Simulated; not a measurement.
**What a change does: single-point calculation on HfO2**

System: HfO2 (Fm-3m, 3 atoms in the cell).
Method of the first run: DFT PBEsol, spin-orbit coupling, plane waves, PAW.

Text and figures count atoms from 1; the logs count them from 0 in places.

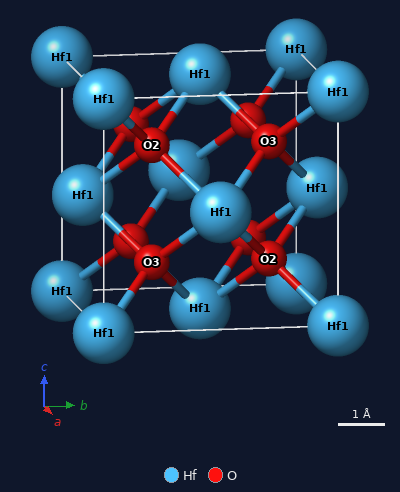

Figure 1. The input geometry (ball-and-stick view of the cell 4 times as large as that of the calculation, set on its symmetry axes, seen slightly off an axis; atoms are numbered from 1 in the order of the input). Near neighbours in the crystal (not all of them lie inside the picture): Hf has 8 O at 2.25 Å; O has 4 Hf at 2.25 Å.

**Input, the first run**
```yaml
crystal:
  lattice:
    - [0.0, 2.5994356517, 2.5994356517]
    - [2.5994356517, 0.0, 2.5994356517]
    - [2.5994356517, 2.5994356517, 0.0]
  atoms:
    - { symbol: Hf, position: [0.0, 0.0, 0.0] }
    - { symbol: O, position: [0.25, 0.25, 0.25] }
    - { symbol: O, position: [0.75, 0.75, 0.75] }
basis:
  ecutwfc: 420
  ecutrho_ratio: 4
kpoints:
  mp_grid: { grid: [6, 6, 6] }
hamiltonian:
  xc: pbesol
scf:
  occupations: { method: gaussian, width: 0.05 }
output:
  forces: true
  stress: true
  eigenvalues: true
  populations: true
  topological_invariants: true
magnetization:
  noncollinear: true
  spin_orbit: true
```

Launched with:
```bash
dft run input.yaml --threads 4 --pin off --max-ram 9216MiB --backend cpu --events-out ev --progress --plain --runs-dir out
```

Hardware: 4 threads of AMD EPYC (Zen 3), 189 GiB of memory available, shared host.

**Output, shortened to warnings, some set-up lines, iterations and results (the first run)**
```
Basis set: ecut = 420 eV, 701 PW (Γ), exchange–correlation on 50×50×50 points (8 copies of the dense FFT grid, shifted against one another)
Symmetry: 48 space group operations + 48 with time reversal
k-points: 16 of 216
Initial density: superposition of atomic densities (chi_scale 0.1, normalization cell, long waves kept (reshape's long-wave potential 0.00 eV rms))
[...]
SCF iter   1: F=—  HF=-16743.614484 eV  |F-HF|=—  |Δ(HF+E_count)|=         —  Δρ=9.05e-2  dr2=2.14e0  dr2_m=0.00e0 (ungated)  ethr=3.10e-3  |M|=0.00e0 ∫|m|=0.00e0 μB  …
SCF iter   2: F=—  HF=-16743.111044 eV  |F-HF|=—  |Δ(HF+E_count)|=   5.03e-1  Δρ=4.16e-2  dr2=4.02e-1  dr2_m=0.00e0 (ungated)  ethr=3.10e-3  |M|=0.00e0 ∫|m|=0.00e0 μB  …
SCF iter   3: F=—  HF=-16743.056881 eV  |F-HF|=—  |Δ(HF+E_count)|=   5.42e-2  Δρ=2.73e-2  dr2=1.30e-1  dr2_m=0.00e0 (ungated)  ethr=1.06e-3  |M|=0.00e0 ∫|m|=0.00e0 μB  …
SCF iter   4: F=—  HF=-16743.064045 eV  |F-HF|=—  |Δ(HF+E_count)|=   7.16e-3  Δρ=4.68e-3  dr2=3.66e-3  dr2_m=0.00e0 (ungated)  ethr=3.42e-4  |M|=0.00e0 ∫|m|=0.00e0 μB  …
SCF iter   5: F=—  HF=-16743.066440 eV  |F-HF|=—  |Δ(HF+E_count)|=   2.39e-3  Δρ=1.87e-3  dr2=5.85e-4  dr2_m=0.00e0 (ungated)  ethr=9.63e-6  |M|=0.00e0 ∫|m|=0.00e0 μB  …
SCF iter   6: F=—  HF=-16743.066122 eV  |F-HF|=—  |Δ(HF+E_count)|=   3.17e-4  Δρ=2.21e-4  dr2=6.96e-6  dr2_m=0.00e0 (ungated)  ethr=1.54e-6  |M|=0.00e0 ∫|m|=0.00e0 μB  …
SCF iter   7: F=—  HF=-16743.066117 eV  |F-HF|=—  |Δ(HF+E_count)|=   5.24e-6  Δρ=3.65e-5  dr2=1.61e-7  dr2_m=0.00e0 (ungated)  ethr=1.83e-8  |M|=0.00e0 ∫|m|=0.00e0 μB  …
SCF iter   8: F=-16743.066117 eV  HF=-16743.066117 eV  |F-HF|=1.38e-10  |Δ(HF+E_count)|=   3.00e-8  Δρ=3.32e-6  dr2=2.30e-9  dr2_m=0.00e0 (ungated)  ethr=2.63e-10  |M|=0.00e0 …
SCF 1 converged in 8 iterations: F = -16743.066117 eV  dr2 = 2.30e-9
NSCF: frozen V_eff on 28 k-points
SCF converged after 8 iterations
Magnetization: |M| = 0.0000 μB,  M = (+0.0000, +0.0000, +0.0000) μB
Absolute magnetization: 0.0000 μB (∫|m|)
  site 0: m = (+0.0000, +0.0000, +0.0000) μB, |m| = 0.0000 μB  (R = 0.93 Å)
  site 1: m = (+0.0000, +0.0000, +0.0000) μB, |m| = 0.0000 μB  (R = 0.93 Å)
  site 2: m = (+0.0000, +0.0000, +0.0000) μB, |m| = 0.0000 μB  (R = 0.93 Å)
Free energy (F): -16743.066117 eV
Harris-Foulkes:  -16743.066117 eV  (|F-HF|=1.38e-10)
Internal energy: -16743.066117 eV  (E = F + TS)
E sigma→0 (E₀):  -16743.066117 eV
Fermi energy:    16.160349 eV
--- Per-component energies (eV) ---
  E_band       = -11.983298
  E_kinetic    = 763.798086
  E_local      = -5953.471943  (includes V_loc(G=0)·N_el)
  E_nonlocal   = -1143.496726
  E_hartree    = 2707.884360
  E_xc         = -441.016036
  E_vxc        = -450.294136  (∫ρ·V_xc dr)
  E_paw        = -7127.010067  (= ΣΔE_a)
  E_vpaw       = 1355.709339  (= ΣTr[D̂ρ^β])
  E_aug_tail   = 0.004904  (compensation charges beyond the density's cutoff)
  E_ewald      = -5551.085309
  E_core_change = 1.326613  (= ΣΔE_core)
  E_smearing   = -0.000000  (= −TS)
  E_closure    = -0.000000  (closes the sum)
  Σ components = -16743.066117   (vs F -16743.066117, Δ=0.00e0)
--- Forces (eV/Å), atoms counted from 1 ---
  atom   1  Hf    -0.00000000     0.00000000     0.00000000
  atom   2  O     -0.00000000     0.00000000     0.00000000
  atom   3  O     -0.00000000     0.00000000     0.00000000
  max |Σ_I F_I| component: 7.23e-19 eV/Å
--- Stress (GPa, compression-positive) ---
      -20.023038       0.000000      -0.000000
       -0.000000     -20.023038       0.000000
       -0.000000      -0.000000     -20.023038
  P = ⅓ Tr σ = -20.0230 GPa (-200.230 kbar)
--- Löwdin populations: 3 sites ---
  site symbol       q [e]
     0     Hf     24.5189
     1      O      6.6873
     2      O      6.6873
  spilling = 0.002802 (of n_electrons = 38.000000)
--- Topological invariants of the lowest 38 bands, as many as the electrons (of this functional, at the state reached) ---
  Z2 = 0;(000), z4 = 0
  bands 38 and 39 are separated throughout the zone, as estimated from the states at the SCF's k-points
  smallest direct gap kept (no minimum is searched for): 3.4792 eV, known to 2.2e-4 eV, at k = (0.0000, -0.5000, -0.5000) in reciprocal vectors
  plane       ν
  k1 = 0      0
  k1 = 1/2    0
  k2 = 0      0
  k2 = 1/2    0
  k3 = 0      0
  k3 = 1/2    0
```

The input of the second run differs as follows (lines with − go, lines with + come):
```diff
-    - [0.0, 2.5994356517, 2.5994356517]
-    - [2.5994356517, 0.0, 2.5994356517]
-    - [2.5994356517, 2.5994356517, 0.0]
+    - [0.0, 2.5575019374, 2.5575019374]
+    - [2.5575019374, 0.0, 2.5575019374]
+    - [2.5575019374, 2.5575019374, 0.0]
```

Predict how the results change.

With the same functional and potentials, the second run lies 53.7 meV per atom lower. The gap on the mesh goes from 3.48 to 3.59 eV. The pressure goes from −20.02 to −10.39 GPa. The volume per atom goes from 11.71 to 11.15 Å³. The cell is scaled evenly with the atoms at fixed fractional positions, so −ΔP/Δ ln V estimates the bulk modulus midway between the two volumes: about 200 GPa. The number of SCF iterations is the same. The plane waves at Γ go from 701 to 645.

**Output, shortened to warnings, some set-up lines, iterations and results (the second run)**
```
Basis set: ecut = 420 eV, 645 PW (Γ), exchange–correlation on 50×50×50 points (8 copies of the dense FFT grid, shifted against one another)
Symmetry: 48 space group operations + 48 with time reversal
k-points: 16 of 216
Initial density: superposition of atomic densities (chi_scale 0.1, normalization cell, long waves kept (reshape's long-wave potential 0.00 eV rms))
[...]
SCF iter   1: F=—  HF=-16743.767905 eV  |F-HF|=—  |Δ(HF+E_count)|=         —  Δρ=8.84e-2  dr2=1.97e0  dr2_m=0.00e0 (ungated)  ethr=3.10e-3  |M|=0.00e0 ∫|m|=0.00e0 μB  …
SCF iter   2: F=—  HF=-16743.282666 eV  |F-HF|=—  |Δ(HF+E_count)|=   4.85e-1  Δρ=4.29e-2  dr2=4.07e-1  dr2_m=0.00e0 (ungated)  ethr=3.10e-3  |M|=0.00e0 ∫|m|=0.00e0 μB  …
SCF iter   3: F=—  HF=-16743.219478 eV  |F-HF|=—  |Δ(HF+E_count)|=   6.32e-2  Δρ=2.60e-2  dr2=1.09e-1  dr2_m=0.00e0 (ungated)  ethr=1.07e-3  |M|=0.00e0 ∫|m|=0.00e0 μB  …
SCF iter   4: F=—  HF=-16743.224502 eV  |F-HF|=—  |Δ(HF+E_count)|=   5.02e-3  Δρ=5.44e-3  dr2=4.24e-3  dr2_m=0.00e0 (ungated)  ethr=2.86e-4  |M|=0.00e0 ∫|m|=0.00e0 μB  …
SCF iter   5: F=—  HF=-16743.227294 eV  |F-HF|=—  |Δ(HF+E_count)|=   2.79e-3  Δρ=2.00e-3  dr2=6.06e-4  dr2_m=0.00e0 (ungated)  ethr=1.12e-5  |M|=0.00e0 ∫|m|=0.00e0 μB  …
SCF iter   6: F=—  HF=-16743.227116 eV  |F-HF|=—  |Δ(HF+E_count)|=   1.78e-4  Δρ=2.16e-4  dr2=5.33e-6  dr2_m=0.00e0 (ungated)  ethr=1.59e-6  |M|=0.00e0 ∫|m|=0.00e0 μB  …
SCF iter   7: F=—  HF=-16743.227120 eV  |F-HF|=—  |Δ(HF+E_count)|=   3.71e-6  Δρ=3.08e-5  dr2=1.50e-7  dr2_m=0.00e0 (ungated)  ethr=1.40e-8  |M|=0.00e0 ∫|m|=0.00e0 μB  …
SCF iter   8: F=-16743.227120 eV  HF=-16743.227120 eV  |F-HF|=4.91e-10  |Δ(HF+E_count)|=   1.68e-8  Δρ=2.96e-6  dr2=2.73e-9  dr2_m=0.00e0 (ungated)  ethr=2.63e-10  |M|=0.00e0 …
SCF 1 converged in 8 iterations: F = -16743.227120 eV  dr2 = 2.73e-9
NSCF: frozen V_eff on 28 k-points
SCF converged after 8 iterations
Magnetization: |M| = 0.0000 μB,  M = (+0.0000, +0.0000, +0.0000) μB
Absolute magnetization: 0.0000 μB (∫|m|)
  site 0: m = (+0.0000, +0.0000, +0.0000) μB, |m| = 0.0000 μB  (R = 0.91 Å)
  site 1: m = (+0.0000, +0.0000, +0.0000) μB, |m| = 0.0000 μB  (R = 0.91 Å)
  site 2: m = (+0.0000, +0.0000, +0.0000) μB, |m| = 0.0000 μB  (R = 0.91 Å)
Free energy (F): -16743.227120 eV
Harris-Foulkes:  -16743.227120 eV  (|F-HF|=4.91e-10)
Internal energy: -16743.227120 eV  (E = F + TS)
E sigma→0 (E₀):  -16743.227120 eV
Fermi energy:    17.170125 eV
--- Per-component energies (eV) ---
  E_band       = 26.919029
  E_kinetic    = 768.096533
  E_local      = -5814.466694  (includes V_loc(G=0)·N_el)
  E_nonlocal   = -1142.899129
  E_hartree    = 2657.098036
  E_xc         = -442.276991
  E_vxc        = -451.962921  (∫ρ·V_xc dr)
  E_paw        = -7128.007543  (= ΣΔE_a)
  E_vpaw       = 1353.953896  (= ΣTr[D̂ρ^β])
  E_aug_tail   = 0.004941  (compensation charges beyond the density's cutoff)
  E_ewald      = -5642.102885
  E_core_change = 1.326613  (= ΣΔE_core)
  E_smearing   = -0.000000  (= −TS)
  E_closure    = 0.000000  (closes the sum)
  Σ components = -16743.227120   (vs F -16743.227120, Δ=0.00e0)
--- Forces (eV/Å), atoms counted from 1 ---
  atom   1  Hf    -0.00000000     0.00000000     0.00000000
  atom   2  O      0.00000000    -0.00000000     0.00000000
  atom   3  O      0.00000000    -0.00000000    -0.00000000
  max |Σ_I F_I| component: 6.07e-18 eV/Å
--- Stress (GPa, compression-positive) ---
      -10.392700       0.000000      -0.000000
        0.000000     -10.392700       0.000000
       -0.000000       0.000000     -10.392700
  P = ⅓ Tr σ = -10.3927 GPa (-103.927 kbar)
--- Löwdin populations: 3 sites ---
  site symbol       q [e]
     0     Hf     24.5515
     1      O      6.6729
     2      O      6.6729
  spilling = 0.002704 (of n_electrons = 38.000000)
--- Topological invariants of the lowest 38 bands, as many as the electrons (of this functional, at the state reached) ---
  Z2 = 0;(000), z4 = 0
  bands 38 and 39 are separated throughout the zone, as estimated from the states at the SCF's k-points
  smallest direct gap kept (no minimum is searched for): 3.5933 eV, known to 2.3e-4 eV, at k = (0.0000, -0.5000, -0.5000) in reciprocal vectors
  plane       ν
  k1 = 0      0
  k1 = 1/2    0
  k2 = 0      0
  k2 = 1/2    0
  k3 = 0      0
  k3 = 1/2    0
```

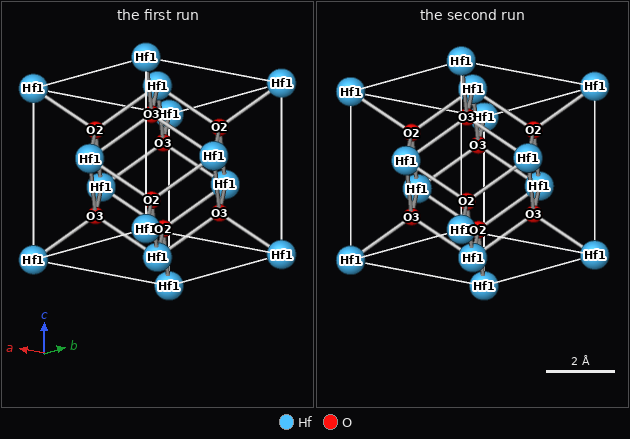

Figure 2. The two input geometries at one scale (ball-and-stick view of the cell 4 times as large as that of the calculation, set on its symmetry axes, seen at an oblique angle). The atoms keep their places relative to the cell (all moves are under 0.005 Å). Cell: a = b = c 5.199 → 5.115 Å (−1.6 %). Volume −4.8 %. Among the contacts that change: Hf1–O2 2.251 → 2.215 Å.

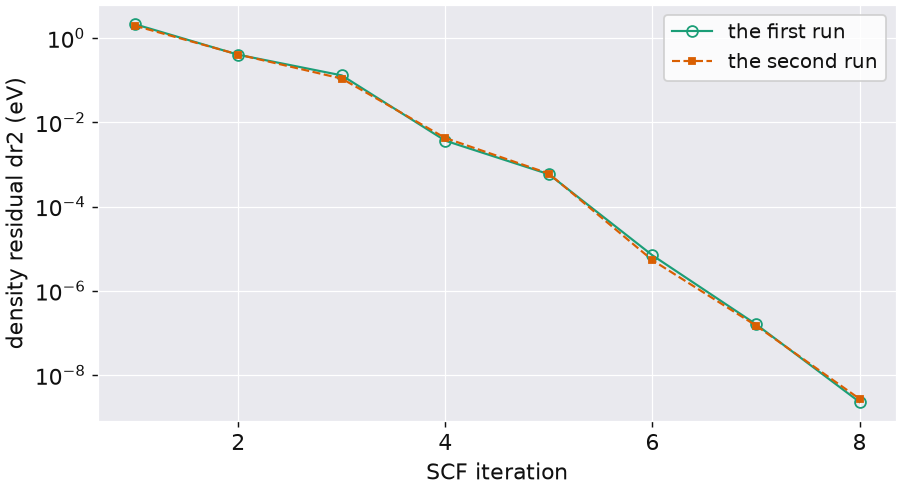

Figure 3. Convergence of the two runs: density residual dr2 against the SCF iteration. The first run takes 8 iterations in all, and the second run takes 8.

**The two runs side by side**

| quantity | the first run | the second run |
| --- | --- | --- |
| outcome | converged | converged |
| free energy per atom (eV) | −5581.0220 | −5581.0757 |
| gap on the mesh (eV) | 3.48 | 3.59 |
| net moment of the cell (μB) | 0.00 | 0.00 |
| absolute moment of the cell (μB) | 0.00 | 0.00 |
| pressure (GPa) | −20.02 | −10.39 |
| volume per atom (Å³) | 11.71 | 11.15 |
| largest force (eV/Å) | 0.000 | 0.000 |
| SCF iterations | 8 | 8 |
| irreducible k-points | 16 | 16 |
| plane waves at Γ | 701 | 645 |
| wall time (shared host) | 53 s | 54 s |

For the first run: The cell is under a tension of 20 GPa at this level, so it is not at its equilibrium volume. For the second run: The cell is under a tension of 10.4 GPa at this level, so it is not at its equilibrium volume.
